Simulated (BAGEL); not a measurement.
# GaN2H5 (SMILES [NH2][GaH][NH2]): HF/cc-pVDZ (density fitting with qzvpp-jkfit)

Aim: the vertical ionisation energy of GaN2H5 at HF/cc-pVDZ (density fitting with qzvpp-jkfit), from 2 runs. 

The calculation is run with BAGEL 1.2.2.

1 further run of the same task is left out (it didn't finish).

### Step 1. The molecule

The species is GaN2H5 (8 atoms), meant as a singlet with charge 0. SMILES: `[NH2][GaH][NH2]`. The shape comes from GFN2-xTB, which is rough for such elements, and wasn't checked as a minimum.

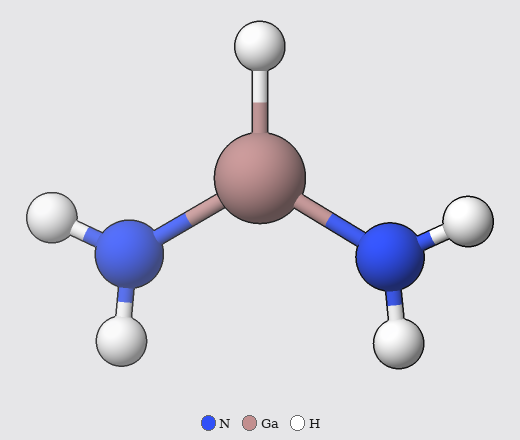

Viewed from a chosen angle; nitrogen blue, gallium pink, hydrogen white.

### Step 2. The energy at HF/cc-pVDZ (density fitting with qzvpp-jkfit)

input.json

```json
{ "bagel" : [

{
  "title" : "molecule",
  "basis" : "cc-pvdz.json",
  "df_basis" : "qzvpp-jkfit",
  "angstrom" : "true",
  "geometry" : [
    { "atom" : "N", "xyz" : [   -1.043940,    0.746110,   -0.938550 ] },
    { "atom" : "Ga", "xyz" : [    0.184730,    0.485350,    0.361080 ] },
    { "atom" : "N", "xyz" : [    0.902200,   -1.153010,    0.616490 ] },
    { "atom" : "H", "xyz" : [   -1.438070,    0.012390,   -1.514320 ] },
    { "atom" : "H", "xyz" : [   -1.543920,    1.608730,   -1.108280 ] },
    { "atom" : "H", "xyz" : [    0.632430,    1.656600,    1.234510 ] },
    { "atom" : "H", "xyz" : [    1.621420,   -1.384950,    1.288440 ] },
    { "atom" : "H", "xyz" : [    0.685160,   -1.971220,    0.060630 ] }
  ]
},
{ "title" : "hf" },
{ "title" : "print", "file" : "orbitals.molden", "orbitals" : "true" }

]}
```

The basis set cc-pVDZ is read from a file made from the Basis Set Exchange's data (not shown).

The run is started by

```bash
BAGEL_NUM_THREADS=1 BAGEL input.json > input.out
```

Standard output:

```text
* using 1 threads per process

  ===============================================================
  ===============================================================

  *** Geometry ***

  { "atom" : "N", "xyz" : [     -1.972761,      1.409944,     -1.773602 ] },
  { "atom" : "Ga", "xyz" : [      0.349089,      0.917179,      0.682342 ] },
  { "atom" : "N", "xyz" : [      1.704911,     -2.178873,      1.164997 ] },
  { "atom" : "H", "xyz" : [     -2.717558,      0.023414,     -2.861650 ] },
  { "atom" : "H", "xyz" : [     -2.917586,      3.040059,     -2.094346 ] },
  { "atom" : "H", "xyz" : [      1.195119,      3.130520,      2.332886 ] },
  { "atom" : "H", "xyz" : [      3.064040,     -2.617176,      2.434799 ] },
  { "atom" : "H", "xyz" : [      1.294765,     -3.725066,      0.114574 ] },

  Number of auxiliary basis functions:      510

  Since a DF basis is specified, we compute 2- and 3-index integrals:
    o Being stored without compression. Storage requirement is 0.026 GB

  Number of basis functions:       80
  Number of electrons      :       50

    * METHOD: MOLECULE                             0.22

  *** RHF ***

  === Nuclear Repulsion ===
   195.0308210742

      * DIIS with orbital gradients will be used.

  === RHF iteration (cc-pvdz.json) ===
      0      -2034.70759449          0.02363507           0.06
      1      -2034.93333148          0.01607676           0.06
      2      -2035.05777630          0.00147914           0.06
      3      -2035.05933676          0.00020867           0.06
      4      -2035.05936501          0.00004413           0.06
      5      -2035.05936640          0.00001034           0.06
      6      -2035.05936648          0.00000207           0.06
      7      -2035.05936649          0.00000052           0.06
      8      -2035.05936649          0.00000011           0.06
      9      -2035.05936649          0.00000004           0.06
     10      -2035.05936649          0.00000002           0.06
     11      -2035.05936649          0.00000000           0.06
    * SCF iteration converged.

    * Permanent dipole moment:
           (    0.141567,     0.294200,     0.177703) a.u.

    * METHOD: HF                                   0.85

    * METHOD: PRINT                                0.01

  ===============================================================
```

Wall time 1.2 s (1 thread of Arm Neoverse V2, shared host); peak memory 0.12 GiB.

### Step 3. The doublet cation

calc.json

```json
{ "bagel": [

{
  "title": "molecule",
  "basis": "cc-pvdz.json",
  "df_basis": "qzvpp-jkfit",
  "angstrom": true,
  "geometry": [
    { "atom": "N", "xyz": [      -1.043940,       0.746110,      -0.938550 ] },
    { "atom": "Ga", "xyz": [       0.184730,       0.485350,       0.361080 ] },
    { "atom": "N", "xyz": [       0.902200,      -1.153010,       0.616490 ] },
    { "atom": "H", "xyz": [      -1.438070,       0.012390,      -1.514320 ] },
    { "atom": "H", "xyz": [      -1.543920,       1.608730,      -1.108280 ] },
    { "atom": "H", "xyz": [       0.632430,       1.656600,       1.234510 ] },
    { "atom": "H", "xyz": [       1.621420,      -1.384950,       1.288440 ] },
    { "atom": "H", "xyz": [       0.685160,      -1.971220,       0.060630 ] }
  ]
},

{
  "title": "uhf",
  "charge": 1,
  "nopen": 1
},

{
  "title": "print",
  "file": "orbitals.molden",
  "orbitals": true
}

]}
```

The basis set cc-pVDZ is read from a file made from the Basis Set Exchange's data (not shown).

The run is started by

```bash
BAGEL_NUM_THREADS=1 BAGEL calc.json > calc.out
```

Standard output:

```text
* using 1 threads per process

  ===============================================================
  ===============================================================

  *** Geometry ***

  { "atom" : "N", "xyz" : [     -1.972761,      1.409944,     -1.773602 ] },
  { "atom" : "Ga", "xyz" : [      0.349089,      0.917179,      0.682342 ] },
  { "atom" : "N", "xyz" : [      1.704911,     -2.178873,      1.164997 ] },
  { "atom" : "H", "xyz" : [     -2.717558,      0.023414,     -2.861650 ] },
  { "atom" : "H", "xyz" : [     -2.917586,      3.040059,     -2.094346 ] },
  { "atom" : "H", "xyz" : [      1.195119,      3.130520,      2.332886 ] },
  { "atom" : "H", "xyz" : [      3.064040,     -2.617176,      2.434799 ] },
  { "atom" : "H", "xyz" : [      1.294765,     -3.725066,      0.114574 ] },

  Number of auxiliary basis functions:      510

  Since a DF basis is specified, we compute 2- and 3-index integrals:
    o Being stored without compression. Storage requirement is 0.026 GB

  Number of basis functions:       80
  Number of electrons      :       50

    * METHOD: MOLECULE                             0.22

  *** Open-shell HF ***

  === Nuclear Repulsion ===
   195.0308210742

      * DIIS with orbital gradients will be used.

  === UHF iteration (cc-pvdz.json) ===
      0      -2034.31930789          0.04271699           0.12
      1      -2034.49585650          0.03986488           0.11
      2      -2034.59968655          0.02470940           0.11
      3      -2034.70227956          0.00470966           0.11
      4      -2034.72231669          0.00395235           0.11
      5      -2034.73304636          0.00367894           0.11
      6      -2034.75710202          0.00189496           0.11
      7      -2034.76027199          0.00177701           0.11
      8      -2034.76279692          0.00181433           0.11
      9      -2034.76445276          0.00125186           0.11
     10      -2034.76620764          0.00085021           0.11
     11      -2034.76819329          0.00043227           0.11
     12      -2034.76887986          0.00054449           0.11
     13      -2034.76968262          0.00034666           0.11
     14      -2034.76970447          0.00008253           0.11
     15      -2034.76978266          0.00010842           0.11
     16      -2034.76983681          0.00003263           0.11
     17      -2034.76984229          0.00001417           0.11
     18      -2034.76985118          0.00000494           0.11
     19      -2034.76985167          0.00000249           0.11
     20      -2034.76985167          0.00000097           0.11
     21      -2034.76985168          0.00000023           0.11
     22      -2034.76985168          0.00000012           0.11
     23      -2034.76985168          0.00000002           0.11
     24      -2034.76985168          0.00000002           0.11
     25      -2034.76985168          0.00000001           0.11
    * SCF iteration converged.

    * S^2 (UHF) is 0.7634

    * Permanent dipole moment:
           (    1.571566,    -0.288823,     1.599033) a.u.

    * METHOD: UHF                                  3.12

    * METHOD: PRINT                                0.01

  ===============================================================
```

Wall time 3.6 s (1 thread of Arm Neoverse V2, shared host); peak memory 0.12 GiB.

### Step 4. Results

Level: HF/cc-pVDZ (density fitting with qzvpp-jkfit).

```
                                          quantity           value
                      singlet GaN2H5: total energy  -2035.05937 Eh
                     singlet GaN2H5: dipole moment          0.94 D
                       singlet GaN2H5: HOMO energy        -9.98 eV
                       singlet GaN2H5: LUMO energy         3.30 eV
                     singlet GaN2H5: HOMO–LUMO gap        13.28 eV
                      doublet cation: total energy  -2034.76985 Eh
                              doublet cation: ⟨S²⟩           0.763
vertical ionisation energy (to the doublet cation)        7.878 eV
```

The vertical ionisation energy comes to 7.88 eV (182 kcal/mol). −ε(HOMO) before ionisation, 9.98 eV, is 2.10 eV above this ionisation energy.
